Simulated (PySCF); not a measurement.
# CH₈OSi₂: NMR shifts at several levels of theory

Aim: compute the NMR shifts of CH₈OSi₂ (`CO[SiH2][SiH3]`) at several levels, and see how far they spread and what each costs.

The runs use PySCF 2.14.0, with density-fitted response routines of our own; the level of theory stands in each step. All values are computed, except where a source is named. Atoms count from 0, in the outputs and in this text.

### Step 1. Starting geometry

12 atoms, charge 0, multiplicity 1; geometry from: GFN2-xTB. The atoms were then displaced at random by about 0.01 Å, so the start is not that level's minimum.

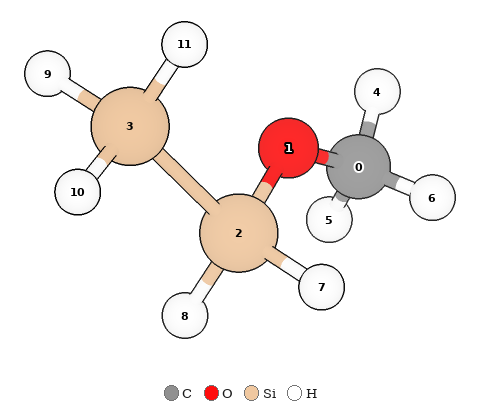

As it starts; carbon grey, oxygen red, silicon light orange, hydrogen white, atoms numbered.

### Step 2. Optimising the geometry at PBE0-D3(BJ)/def2-SVP

Job settings and geometry (Å):

```
{"job": {"xc": "PBE0", "basis": "def2-SVP", "d3": "d3bj", "grid": 1, "shake": 0.01, "kind": "geom"}, "charge": 0, "multiplicity": 1}
C     -2.124340     0.567600     0.138030
O     -0.786200     0.490620     0.393420
Si     0.202400    -0.738560     0.034910
Si     2.236660     0.071010     0.864580
H     -2.499470     1.548390     0.498390
H     -2.698240    -0.204280     0.629980
H     -2.329360     0.531030    -0.939640
H      0.189920    -1.010180    -1.408830
H     -0.290250    -1.974320     0.669290
H      2.213090     0.326730     2.321330
H      3.236240    -0.939570     0.639340
H      2.689230     1.303250     0.243280
```

Command:

```bash
$ OMP_NUM_THREADS=1 python probes_run.py task.json out
```

This one command runs all jobs of the session in turn.

The program printed:

```text
step   0  E = -696.48393399  max force = 0.024937
step   1  E = -696.49141796  max force = 0.003305
step   2  E = -696.49164135  max force = 0.000957
step   3  E = -696.49168775  max force = 0.000989
step   4  E = -696.49170248  max force = 0.000559
step   5  E = -696.49171024  max force = 0.000244
optimisation converged
```

It took 20 s on 1 thread of Arm Neoverse V1, shared host; peak memory 0.41 GiB.

Step by step:

| step | energy from step 0 (eV) | largest force component (eV/Å) |
| --- | --- | --- |
| 0 | 0.0000 | 1.2823 |
| 1 | -0.2036 | 0.1699 |
| 2 | -0.2097 | 0.0492 |
| 3 | -0.2110 | 0.0509 |
| 4 | -0.2114 | 0.0287 |
| 5 | -0.2116 | 0.0125 |

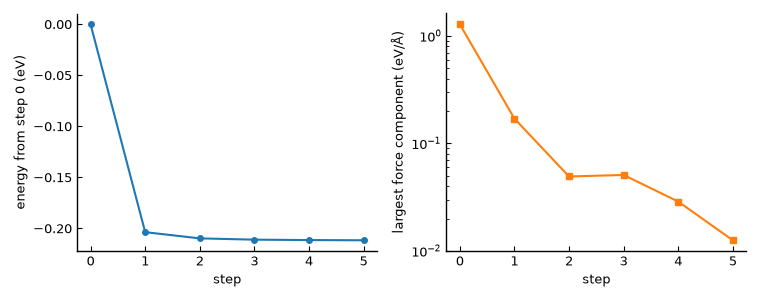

Energy and force, step by step.

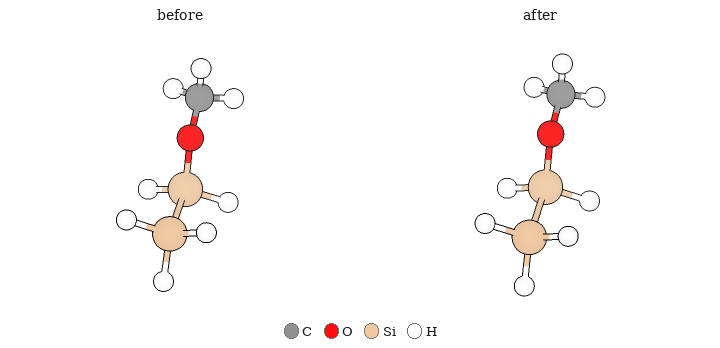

Before and after, at one scale.

Distances of close pairs at the start and the end, largest changes first:

| bond | before (Å) | after (Å) | change (Å) |
| --- | --- | --- | --- |
| Si3–H10 | 1.439 | 1.497 | +0.058 |
| O1–Si2 | 1.618 | 1.669 | +0.052 |
| Si3–H11 | 1.452 | 1.495 | +0.042 |
| C0–O1 | 1.364 | 1.401 | +0.036 |
| Si2–H7 | 1.469 | 1.501 | +0.032 |
| Si2–H8 | 1.474 | 1.501 | +0.027 |
| C0–H5 | 1.080 | 1.106 | +0.026 |
| Si3–H9 | 1.479 | 1.495 | +0.015 |

The final coordinates are the input of the step that follows.

| at the end point | value |
| --- | --- |
| point group (found at 0.08 Å tolerance) | Cs |
| rotational constants (GHz, main isotopes) | 12.593, 1.861, 1.704 |
| dipole moment (D) | 1.13 |

### Step 3. NMR shieldings: HF/pcSseg-2

Job settings and geometry (Å):

```
{"job": {"kind": "nmr", "xc": "HF", "basis": "pcSseg-2", "pop": false}, "charge": 0, "multiplicity": 1}
C     -2.191740     0.620671     0.131581
O     -0.828542     0.615676     0.453017
Si     0.196619    -0.649599     0.086583
Si     2.312965    -0.020992     0.857205
H     -2.634730     1.566314     0.479190
H     -2.736126    -0.210121     0.618499
H     -2.361018     0.545865    -0.959055
H      0.210858    -0.905991    -1.392570
H     -0.269568    -1.916514     0.743148
H      2.283520     0.210074     2.333566
H      3.292103    -1.113252     0.558858
H      2.766182     1.229964     0.176315
```

Level: GIAO HF/pcSseg-2 NMR shielding, non-relativistic, gas phase.

The program printed:

```text
final grid: 89248 points
cycle   1  E = -695.2579843694  dE = -1.975e-02  |g| = 5.720e-01  |ddm| = 2.289e+00
cycle   2  E = -695.3248961277  dE = -6.691e-02  |g| = 3.388e-01  |ddm| = 4.656e-01
cycle   3  E = -695.3454424355  dE = -2.055e-02  |g| = 6.680e-02  |ddm| = 1.782e-01
cycle   4  E = -695.3470400601  dE = -1.598e-03  |g| = 1.438e-02  |ddm| = 8.174e-02
cycle   5  E = -695.3471276976  dE = -8.764e-05  |g| = 3.350e-03  |ddm| = 1.810e-02
cycle   6  E = -695.3471345986  dE = -6.901e-06  |g| = 9.410e-04  |ddm| = 6.221e-03
cycle   7  E = -695.3471351037  dE = -5.051e-07  |g| = 2.598e-04  |ddm| = 1.742e-03
cycle   8  E = -695.3471351476  dE = -4.383e-08  |g| = 5.803e-05  |ddm| = 6.151e-04
cycle   9  E = -695.3471351503  dE = -2.730e-09  |g| = 1.501e-05  |ddm| = 1.577e-04
cycle  10  E = -695.3471351505  dE = -1.764e-10  |g| = 4.107e-06  |ddm| = 3.418e-05
converged SCF energy = -695.3471351505

GIAO shielding tensors (ppm)
atom      isotropic    diamagn.    paramagn.     s11        s22        s33       span
  0 C      139.469     232.397     -92.928    114.752    115.183    188.472     73.719
  1 O      356.386     395.770     -39.385    321.659    358.814    388.684     67.025
  2 Si     407.775     875.311    -467.536    342.604    389.596    491.125    148.521
  3 Si     478.454     875.972    -397.518    475.919    478.374    481.069      5.150
  4 H       28.116      27.807       0.309     23.916     25.951     34.481     10.564
  5 H       28.483      28.362       0.121     24.696     26.354     34.400      9.704
  6 H       28.484      28.858      -0.374     24.696     26.366     34.389      9.693
  7 H       27.026      30.291      -3.265     24.008     25.839     31.232      7.224
  8 H       27.024      29.859      -2.835     23.995     25.823     31.254      7.259
  9 H       28.245      29.093      -0.848     25.354     26.389     32.992      7.638
 10 H       28.482      28.705      -0.222     25.842     25.980     33.624      7.782
 11 H       28.247      29.402      -1.155     25.358     26.394     32.989      7.631
```

It took 15 s on 1 thread of Arm Neoverse V1, shared host; peak memory 1 GiB.

The references, computed at this level on geometries of the same kind, shield at (ppm): 1H TMS 31.68, 13C TMS 191.5, 29Si TMS 383.0, 17O H2O 326.3. Their shielding less the atom's gives the shift. The references are single molecules in the gas phase, so shifts against H2O, NH3, PH3, H3PO4 or CFCl3 are not on the usual liquid scales and can be off by tens of ppm. Atoms listed in one row are averaged.

| atoms | environment | σ (ppm) | δ (ppm) |
| --- | --- | --- | --- |
| C0 | methyl carbon bonded to O | 139.5 | 52.0 |
| H7, H8 | hydrogen on a silicon bonded to O, Si | 27.02 | 4.66 |
| H9, H10, H11 | hydrogen on a silicon bonded to Si | 28.32 | 3.36 |
| H4, H5, H6 | hydrogen on a methyl carbon bonded to O | 28.36 | 3.32 |
| O1 | oxygen bonded to C, Si | 356.4 | -30.1 |
| Si2 | silicon bonded to O, Si, 2 H | 407.8 | -24.8 |
| Si3 | silicon bonded to Si, 3 H | 478.5 | -95.5 |

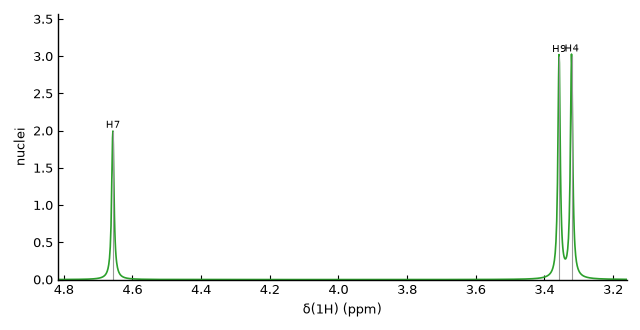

1H lines at the computed shifts, without couplings. Lines are broadened to a width of 0.01 ppm (Lorentzian).

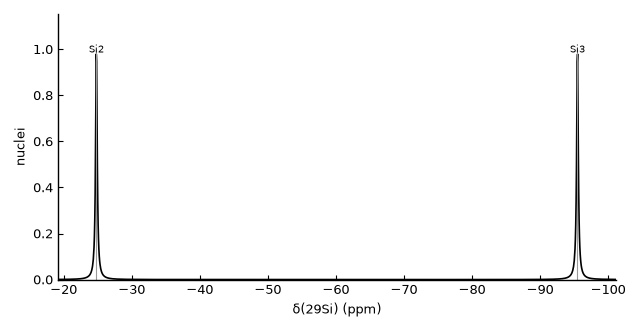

29Si lines at the computed shifts, without couplings. Lines are broadened to a width of 0.28 ppm (Lorentzian).

### Step 4. NMR shieldings: LDA/pcSseg-2

Same as in step 3 but for these lines:

```diff
@@ -1,2 +1,2 @@
-{"job": {"kind": "nmr", "xc": "HF", "basis": "pcSseg-2", "pop": false}, "charge": 0, "multiplicity": 1}
+{"job": {"kind": "nmr", "xc": "LDA", "basis": "pcSseg-2", "pop": false}, "charge": 0, "multiplicity": 1}
 C     -2.191740     0.620671     0.131581
```

Level: GIAO LDA/pcSseg-2 NMR shielding, non-relativistic, gas phase.

The program printed:

```text
coarse grid: 10384 points
cycle   1  E = -693.8422853813  dE =  3.948e-02  |g| = 7.836e-01  |ddm| = 2.387e+00
cycle   2  E = -693.0799690467  dE =  7.623e-01  |g| = 2.054e+00  |ddm| = 3.098e+00
cycle   3  E = -693.9492977885  dE = -8.693e-01  |g| = 1.534e-01  |ddm| = 2.847e+00
cycle   4  E = -693.9537595483  dE = -4.462e-03  |g| = 6.853e-02  |ddm| = 1.633e-01
cycle   5  E = -693.9546296792  dE = -8.701e-04  |g| = 3.007e-02  |ddm| = 5.353e-02
cycle   6  E = -693.9548397309  dE = -2.101e-04  |g| = 4.467e-03  |ddm| = 1.938e-02
cycle   7  E = -693.9548437081  dE = -3.977e-06  |g| = 1.455e-03  |ddm| = 4.484e-03
final grid: 89248 points
cycle   8  E = -693.9503136017  dE = -4.749e-05  |g| = 3.495e-03  |ddm| = 2.197e-02
cycle   9  E = -693.9503104017  dE =  3.200e-06  |g| = 5.245e-03  |ddm| = 4.827e-03
cycle  10  E = -693.9503155081  dE = -5.106e-06  |g| = 1.305e-03  |ddm| = 3.121e-03
cycle  11  E = -693.9503157719  dE = -2.637e-07  |g| = 3.353e-04  |ddm| = 9.828e-04
cycle  12  E = -693.9503157978  dE = -2.592e-08  |g| = 5.579e-05  |ddm| = 2.813e-04
cycle  13  E = -693.9503157985  dE = -7.562e-10  |g| = 1.410e-05  |ddm| = 6.242e-05
converged SCF energy = -693.9503157985

GIAO shielding tensors (ppm)
atom      isotropic    diamagn.    paramagn.     s11        s22        s33       span
  0 C      119.570     238.444    -118.874     86.512     87.760    184.440     97.928
  1 O      330.538     393.582     -63.045    288.523    337.515    365.575     77.052
  2 Si     316.712     879.841    -563.128    220.550    280.290    449.297    228.747
  3 Si     429.229     881.031    -451.802    423.270    428.692    435.725     12.454
  4 H       26.815      27.900      -1.085     22.879     24.477     33.089     10.210
  5 H       27.180      28.102      -0.922     23.710     24.694     33.135      9.425
  6 H       27.182      28.390      -1.208     23.712     24.708     33.125      9.413
  7 H       24.992      29.017      -4.025     22.197     23.757     29.022      6.825
  8 H       24.987      28.685      -3.698     22.172     23.744     29.046      6.875
  9 H       26.985      28.016      -1.030     24.125     25.094     31.738      7.614
 10 H       27.219      27.717      -0.499     24.625     24.698     32.333      7.709
 11 H       26.989      28.242      -1.253     24.129     25.099     31.737      7.608
```

It took 29 s on 1 thread of Arm Neoverse V1, shared host; peak memory 0.87 GiB.

This run: δ C0 60.7, O1 3.8, Si2 -13.7, Si3 -126.2, H7 5.78, H4 3.71 ppm (means over like atoms).

### Step 5. NMR shieldings: PBE/pcSseg-2

Same as in step 4 but for these lines:

```diff
@@ -1,2 +1,2 @@
-{"job": {"kind": "nmr", "xc": "LDA", "basis": "pcSseg-2", "pop": false}, "charge": 0, "multiplicity": 1}
+{"job": {"kind": "nmr", "xc": "PBE", "basis": "pcSseg-2", "pop": false}, "charge": 0, "multiplicity": 1}
 C     -2.191740     0.620671     0.131581
```

Level: GIAO PBE/pcSseg-2 NMR shielding, non-relativistic, gas phase.

The program printed:

```text
coarse grid: 10384 points
cycle   1  E = -696.6575838595  dE =  3.746e-02  |g| = 7.692e-01  |ddm| = 2.374e+00
cycle   2  E = -695.9542215695  dE =  7.034e-01  |g| = 1.979e+00  |ddm| = 3.024e+00
cycle   3  E = -696.7618332788  dE = -8.076e-01  |g| = 1.412e-01  |ddm| = 2.770e+00
cycle   4  E = -696.7659213284  dE = -4.088e-03  |g| = 5.908e-02  |ddm| = 1.584e-01
cycle   5  E = -696.7665570012  dE = -6.357e-04  |g| = 2.710e-02  |ddm| = 4.912e-02
cycle   6  E = -696.7667326417  dE = -1.756e-04  |g| = 3.247e-03  |ddm| = 1.799e-02
cycle   7  E = -696.7667346444  dE = -2.003e-06  |g| = 1.075e-03  |ddm| = 3.441e-03
final grid: 89248 points
cycle   8  E = -696.7740322372  dE = -6.113e-05  |g| = 1.257e-02  |ddm| = 2.792e-02
cycle   9  E = -696.7739494581  dE =  8.278e-05  |g| = 2.494e-02  |ddm| = 1.805e-02
cycle  10  E = -696.7740583796  dE = -1.089e-04  |g| = 2.967e-03  |ddm| = 1.364e-02
cycle  11  E = -696.7740602502  dE = -1.871e-06  |g| = 5.120e-04  |ddm| = 2.494e-03
cycle  12  E = -696.7740603072  dE = -5.702e-08  |g| = 1.013e-04  |ddm| = 3.970e-04
cycle  13  E = -696.7740603096  dE = -2.380e-09  |g| = 2.736e-05  |ddm| = 1.253e-04
cycle  14  E = -696.7740603099  dE = -2.669e-10  |g| = 3.852e-06  |ddm| = 3.342e-05
converged SCF energy = -696.7740603099

GIAO shielding tensors (ppm)
atom      isotropic    diamagn.    paramagn.     s11        s22        s33       span
  0 C      119.211     237.712    -118.501     87.796     89.041    180.796     93.001
  1 O      323.350     393.860     -70.511    285.658    328.327    356.063     70.405
  2 Si     342.020     879.514    -537.495    254.718    310.538    460.804    206.086
  3 Si     440.575     880.436    -439.862    437.033    439.462    445.228      8.195
  4 H       27.287      27.956      -0.669     23.429     24.980     33.452     10.022
  5 H       27.612      28.275      -0.664     24.203     25.150     33.481      9.278
  6 H       27.613      28.727      -1.114     24.205     25.164     33.471      9.266
  7 H       25.668      29.797      -4.129     22.884     24.424     29.697      6.813
  8 H       25.664      29.397      -3.733     22.860     24.411     29.721      6.861
  9 H       27.532      28.683      -1.151     24.769     25.691     32.136      7.367
 10 H       27.746      28.326      -0.580     25.240     25.298     32.701      7.461
 11 H       27.535      28.961      -1.426     24.774     25.696     32.135      7.361
```

Wall time 38 s (1 thread of Arm Neoverse V1, shared host); peak memory 0.83 GiB.

This run: δ C0 60.2, O1 4.5, Si2 -18.6, Si3 -117.1, H7 5.51, H4 3.67 ppm (means over like atoms).

### Step 6. Shielding tensors: BLYP/pcSseg-2

Same as in step 5 but for these lines:

```diff
@@ -1,2 +1,2 @@
-{"job": {"kind": "nmr", "xc": "PBE", "basis": "pcSseg-2", "pop": false}, "charge": 0, "multiplicity": 1}
+{"job": {"kind": "nmr", "xc": "BLYP", "basis": "pcSseg-2", "pop": false}, "charge": 0, "multiplicity": 1}
 C     -2.191740     0.620671     0.131581
```

With the program's defaults for keys left out, this is: GIAO BLYP/pcSseg-2 NMR shielding, non-relativistic, gas phase.

The program printed:

```text
coarse grid: 10384 points
cycle   1  E = -697.0414827398  dE =  4.039e-02  |g| = 8.369e-01  |ddm| = 2.369e+00
cycle   2  E = -696.1703261587  dE =  8.712e-01  |g| = 2.186e+00  |ddm| = 3.554e+00
cycle   3  E = -697.1615249606  dE = -9.912e-01  |g| = 1.576e-01  |ddm| = 3.316e+00
cycle   4  E = -697.1668139847  dE = -5.289e-03  |g| = 6.716e-02  |ddm| = 1.912e-01
cycle   5  E = -697.1676548024  dE = -8.408e-04  |g| = 3.060e-02  |ddm| = 6.002e-02
cycle   6  E = -697.1678814787  dE = -2.267e-04  |g| = 3.925e-03  |ddm| = 2.094e-02
cycle   7  E = -697.1678842808  dE = -2.802e-06  |g| = 1.366e-03  |ddm| = 4.190e-03
final grid: 89248 points
cycle   8  E = -697.1757551502  dE = -5.441e-05  |g| = 6.635e-03  |ddm| = 2.629e-02
cycle   9  E = -697.1757374084  dE =  1.774e-05  |g| = 1.182e-02  |ddm| = 9.268e-03
cycle  10  E = -697.1757628545  dE = -2.545e-05  |g| = 1.966e-03  |ddm| = 6.362e-03
cycle  11  E = -697.1757635553  dE = -7.009e-07  |g| = 4.574e-04  |ddm| = 1.665e-03
cycle  12  E = -697.1757636012  dE = -4.581e-08  |g| = 1.067e-04  |ddm| = 4.020e-04
cycle  13  E = -697.1757636038  dE = -2.630e-09  |g| = 2.540e-05  |ddm| = 1.201e-04
cycle  14  E = -697.1757636040  dE = -2.206e-10  |g| = 4.085e-06  |ddm| = 3.029e-05
converged SCF energy = -697.1757636040

GIAO shielding tensors (ppm)
atom      isotropic    diamagn.    paramagn.     s11        s22        s33       span
  0 C      114.611     234.939    -120.329     83.233     84.487    176.112     92.879
  1 O      317.067     394.304     -77.237    280.964    321.237    349.001     68.038
  2 Si     332.560     878.784    -546.223    247.024    304.164    446.493    199.469
  3 Si     425.255     879.727    -454.472    421.340    422.556    431.870     10.530
  4 H       27.435      28.295      -0.860     23.661     25.181     33.464      9.803
  5 H       27.766      28.426      -0.660     24.442     25.332     33.525      9.083
  6 H       27.768      28.753      -0.985     24.443     25.345     33.515      9.071
  7 H       26.023      29.888      -3.865     23.301     24.774     29.995      6.693
  8 H       26.019      29.512      -3.494     23.277     24.761     30.018      6.741
  9 H       27.803      28.862      -1.059     25.139     26.034     32.236      7.097
 10 H       28.006      28.509      -0.503     25.601     25.639     32.779      7.178
 11 H       27.806      29.131      -1.326     25.143     26.039     32.235      7.091
```

Run time: 35 s. Hardware: 1 thread of Arm Neoverse V1, shared host; peak memory 0.81 GiB.

Key values: δ C0 60.4, O1 8.1, Si2 -22.9, Si3 -115.6, H7 5.36, H4 3.72 ppm (means over like atoms).

### Step 7. Nuclear shieldings: BP86/pcSseg-2

Same as in step 6 but for these lines:

```diff
@@ -1,2 +1,2 @@
-{"job": {"kind": "nmr", "xc": "BLYP", "basis": "pcSseg-2", "pop": false}, "charge": 0, "multiplicity": 1}
+{"job": {"kind": "nmr", "xc": "BP86", "basis": "pcSseg-2", "pop": false}, "charge": 0, "multiplicity": 1}
 C     -2.191740     0.620671     0.131581
```

Method: GIAO BP86/pcSseg-2 NMR shielding, non-relativistic, gas phase.

The program printed:

```text
coarse grid: 10384 points
cycle   1  E = -697.1621428046  dE =  3.731e-02  |g| = 7.778e-01  |ddm| = 2.363e+00
cycle   2  E = -696.4681750703  dE =  6.940e-01  |g| = 1.974e+00  |ddm| = 2.721e+00
cycle   3  E = -697.2677069435  dE = -7.995e-01  |g| = 1.401e-01  |ddm| = 2.474e+00
cycle   4  E = -697.2718917461  dE = -4.185e-03  |g| = 5.456e-02  |ddm| = 1.567e-01
cycle   5  E = -697.2724315431  dE = -5.398e-04  |g| = 2.568e-02  |ddm| = 4.729e-02
cycle   6  E = -697.2725895741  dE = -1.580e-04  |g| = 3.354e-03  |ddm| = 1.715e-02
cycle   7  E = -697.2725916408  dE = -2.067e-06  |g| = 1.122e-03  |ddm| = 3.479e-03
final grid: 89248 points
cycle   8  E = -697.2817674173  dE = -6.207e-05  |g| = 7.153e-03  |ddm| = 2.590e-02
cycle   9  E = -697.2817414114  dE =  2.601e-05  |g| = 1.388e-02  |ddm| = 1.026e-02
cycle  10  E = -697.2817753840  dE = -3.397e-05  |g| = 1.754e-03  |ddm| = 7.708e-03
cycle  11  E = -697.2817759288  dE = -5.448e-07  |g| = 5.942e-04  |ddm| = 1.509e-03
cycle  12  E = -697.2817760103  dE = -8.151e-08  |g| = 5.967e-05  |ddm| = 4.167e-04
cycle  13  E = -697.2817760110  dE = -6.225e-10  |g| = 2.109e-05  |ddm| = 7.308e-05
converged SCF energy = -697.2817760110

GIAO shielding tensors (ppm)
atom      isotropic    diamagn.    paramagn.     s11        s22        s33       span
  0 C      119.004     237.691    -118.687     87.916     89.141    179.955     92.038
  1 O      323.696     393.559     -69.863    286.378    328.272    356.438     70.060
  2 Si     340.982     879.491    -538.510    254.432    310.728    457.785    203.353
  3 Si     437.510     880.425    -442.915    434.503    436.064    441.963      7.461
  4 H       27.366      28.030      -0.664     23.528     25.057     33.513      9.985
  5 H       27.668      28.384      -0.716     24.259     25.212     33.531      9.272
  6 H       27.669      28.821      -1.152     24.261     25.226     33.521      9.260
  7 H       25.745      29.835      -4.090     22.946     24.510     29.778      6.831
  8 H       25.740      29.441      -3.701     22.922     24.497     29.801      6.879
  9 H       27.588      28.697      -1.109     24.839     25.765     32.160      7.322
 10 H       27.800      28.337      -0.537     25.303     25.367     32.731      7.428
 11 H       27.591      28.976      -1.385     24.843     25.771     32.159      7.316
```

It took 38 s on 1 thread of Arm Neoverse V1, shared host; peak memory 0.81 GiB.

This run: δ C0 60.2, O1 2.4, Si2 -18.9, Si3 -115.5, H7 5.49, H4 3.67 ppm (means over like atoms).

### Step 8. Nuclear shieldings: OPBE/pcSseg-2

Same as in step 7 but for these lines:

```diff
@@ -1,2 +1,2 @@
-{"job": {"kind": "nmr", "xc": "BP86", "basis": "pcSseg-2", "pop": false}, "charge": 0, "multiplicity": 1}
+{"job": {"kind": "nmr", "xc": "OPBE", "basis": "pcSseg-2", "pop": false}, "charge": 0, "multiplicity": 1}
 C     -2.191740     0.620671     0.131581
```

Level: GIAO OPBE/pcSseg-2 NMR shielding, non-relativistic, gas phase.

The program printed:

```text
coarse grid: 10384 points
cycle   1  E = -696.9714984039  dE =  1.043e-02  |g| = 6.983e-01  |ddm| = 2.418e+00
cycle   2  E = -696.4544461763  dE =  5.171e-01  |g| = 1.705e+00  |ddm| = 2.609e+00
cycle   3  E = -697.0636349841  dE = -6.092e-01  |g| = 1.069e-01  |ddm| = 2.320e+00
cycle   4  E = -697.0661669341  dE = -2.532e-03  |g| = 4.461e-02  |ddm| = 1.286e-01
cycle   5  E = -697.0665720212  dE = -4.051e-04  |g| = 1.899e-02  |ddm| = 3.871e-02
cycle   6  E = -697.0666583165  dE = -8.630e-05  |g| = 2.625e-03  |ddm| = 1.315e-02
cycle   7  E = -697.0666596247  dE = -1.308e-06  |g| = 8.678e-04  |ddm| = 2.841e-03
final grid: 89248 points
cycle   8  E = -697.0728756588  dE = -1.959e-04  |g| = 2.146e-02  |ddm| = 4.627e-02
cycle   9  E = -697.0726655170  dE =  2.101e-04  |g| = 3.950e-02  |ddm| = 3.094e-02
cycle  10  E = -697.0729397632  dE = -2.742e-04  |g| = 4.771e-03  |ddm| = 2.423e-02
cycle  11  E = -697.0729434801  dE = -3.717e-06  |g| = 1.589e-03  |ddm| = 4.300e-03
cycle  12  E = -697.0729441098  dE = -6.297e-07  |g| = 1.190e-04  |ddm| = 1.186e-03
cycle  13  E = -697.0729441115  dE = -1.734e-09  |g| = 4.647e-05  |ddm| = 1.279e-04
cycle  14  E = -697.0729441123  dE = -7.167e-10  |g| = 7.088e-06  |ddm| = 6.103e-05
converged SCF energy = -697.0729441123

GIAO shielding tensors (ppm)
atom      isotropic    diamagn.    paramagn.     s11        s22        s33       span
  0 C      125.569     240.935    -115.366     95.584     96.880    184.244     88.661
  1 O      327.660     394.302     -66.642    293.035    332.507    357.439     64.404
  2 Si     372.141     880.464    -508.324    292.046    342.036    482.341    190.295
  3 Si     464.689     881.114    -416.425    462.726    463.925    467.415      4.690
  4 H       27.433      27.431       0.002     23.518     25.087     33.693     10.175
  5 H       27.711      28.022      -0.312     24.226     25.257     33.649      9.423
  6 H       27.712      28.807      -1.095     24.227     25.271     33.639      9.412
  7 H       25.783      30.363      -4.581     22.931     24.571     29.846      6.915
  8 H       25.779      29.835      -4.056     22.909     24.558     29.869      6.960
  9 H       27.585      29.003      -1.418     24.809     25.717     32.230      7.421
 10 H       27.807      28.589      -0.781     25.271     25.341     32.810      7.539
 11 H       27.588      29.356      -1.768     24.813     25.723     32.228      7.416
```

Wall time 40 s (1 thread of Arm Neoverse V1, shared host); peak memory 0.83 GiB.

Key values: δ C0 58.8, O1 1.5, Si2 -16.6, Si3 -109.1, H7 5.42, H4 3.58 ppm (means over like atoms).

(Part 1 of 2 ends here.)
